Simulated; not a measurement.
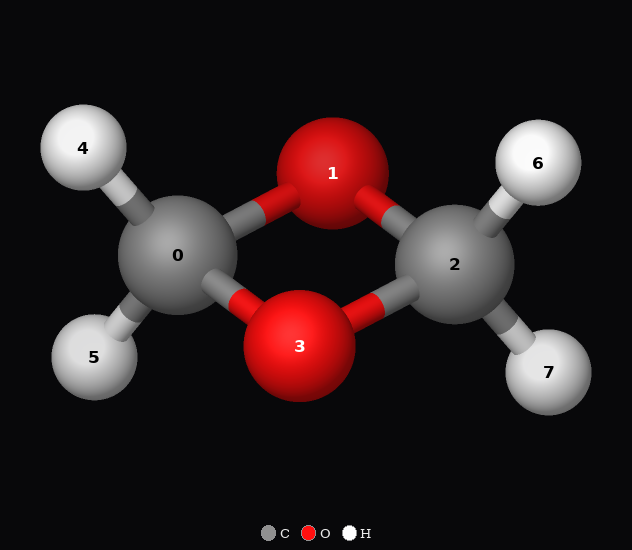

The picture shows the input geometry. Atoms are numbered from 0, in the order of the input.

Input:

```yaml
crystal:
  periodic: [false, false, false]
  atoms:
    - {symbol: C, position_ang: [-0.012372, 0.897080, -0.368289]}
    - {symbol: O, position_ang: [-0.957454, 0.099382, 0.323726]}
    - {symbol: C, position_ang: [0.035275, -0.911534, 0.354024]}
    - {symbol: O, position_ang: [0.979491, -0.114747, -0.340217]}
    - {symbol: H, position_ang: [-0.332782, 1.155498, -1.386366]}
    - {symbol: H, position_ang: [0.278192, 1.797717, 0.188921]}
    - {symbol: H, position_ang: [-0.254545, -1.814049, -0.200408]}
    - {symbol: H, position_ang: [0.356293, -1.166648, 1.372809]}
basis:
  gaussian: {orbitals: "6-31G*"}
hamiltonian: {xc: {name: BLYP}}
md: {timestep: 0.5 fs, n_steps: 50, ensemble: nve, temperature: 700, initial_velocities: maxwell_boltzmann, seed: 348}
```

Command:

```sh
dft run in.yaml --threads 2 --pin off --events-out ev --progress --plain --max-ram 4352MiB
```

Output (its end):

```
mean field -6229.33027152 eV, -228.9236650866 hartree, gradient 2.3e-5 eV, S^2 0.000000; 1 other end points of the search recorded, 0 dependent functions left out
the calculation of the forces begins
reference -6229.33047876 eV, -228.9236727027 hartree; 16, 16 occupied and 52, 52 virtual orbitals, 780 factors
md step    50: t =    25.00 fs  T =   324.1 K  F+E_penalty+E_count = -6229.33027152 eV  E_kin = 0.251389 eV  conserved = -6229.07888293 eV  (26 SCF iters)
Total energy: -6229.33047876 eV, -228.9236727027 hartree
Atom 0 at     0.034663     0.875038    -0.308816 Å, force    -1.632599     2.882074    -2.374151 eV/Å
Atom 1 at    -1.051328     0.098228     0.290517 Å, force     2.135492    -0.601279     0.100392 eV/Å
Atom 2 at     0.069812    -0.896670     0.382469 Å, force    -0.437262    -0.014084     0.720853 eV/Å
Atom 3 at     0.989629    -0.120445    -0.388831 Å, force     0.439504    -1.070611     0.229235 eV/Å
Atom 4 at    -0.325230     1.261946    -1.317258 Å, force     0.300443    -0.390530     0.380635 eV/Å
Atom 5 at     0.437367     1.784846     0.177398 Å, force    -0.356183    -0.041911     0.964609 eV/Å
Atom 6 at    -0.090543    -1.866338    -0.059810 Å, force    -0.613300    -0.748521    -0.462151 eV/Å
Atom 7 at     0.382624    -1.013651     1.425714 Å, force     0.163905    -0.015138     0.440579 eV/Å
Dipole moment:     0.085426    -0.056924     0.064160 e Å
```

The run converged.

Run time: the run behind this (8 atoms in its input) took 68 s of wall time on 2 threads of Arm Neoverse N1. The host was shared, so the time is rough. The program was a development build.
